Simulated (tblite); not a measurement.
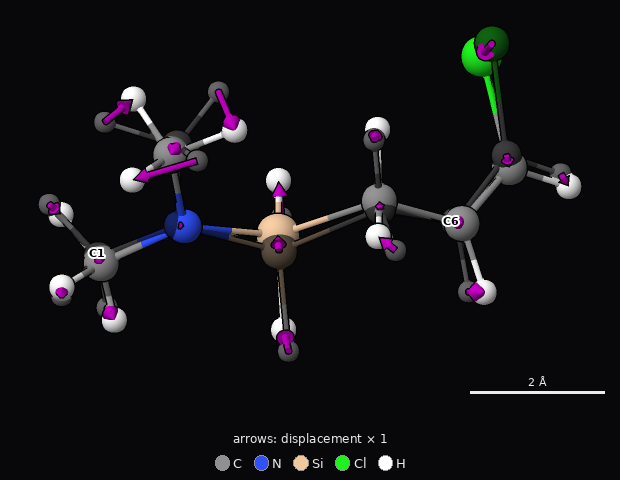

A relaxation of C5H12ClNSi. The starting structure is drawn faded, the final one solid; purple arrows show the displacements, at their true length. The two geometries are superimposed by the best rigid fit.

Style: ball-and-stick. Shown at a tilt.

Theory: GFN2-xTB geometry optimisation, gas phase (tblite). 

### Which element moves most?

Hydrogen: up to 1.16 Å, against 0.78 Å for chlorine.

### What happened in the run?

After 162 geometry steps the energy has fallen by 60.7 kJ/mol. The largest move after the best rigid fit is that of an H atom, 1.16 Å. By element the largest moves are H 1.16 Å, Cl 0.78 Å, Si 0.31 Å, C 0.26 Å, N 0.09 Å. Some distances before and after: C–H 1.142 → 1.093 Å, C–Si 1.869 → 1.910 Å, H–Si 1.505 → 1.467 Å, C–N 1.407 → 1.444 Å. Among the angles between lasting bonds that change: C–C–H 116.6° → 124.2°, C–N–C 119.1° → 111.8°, C–N–Si 116.6° → 123.6°. Among other motions, groups turn about C–N by about 65°, C–N by about 25°, C–Si by about 25°.

The GFN2-xTB geometry optimisation behind this (20 atoms in its input) took 1.7 s on one thread of Intel Xeon at 2.6 GHz, with a peak memory of 0.18 GiB. The host was shared with other jobs.
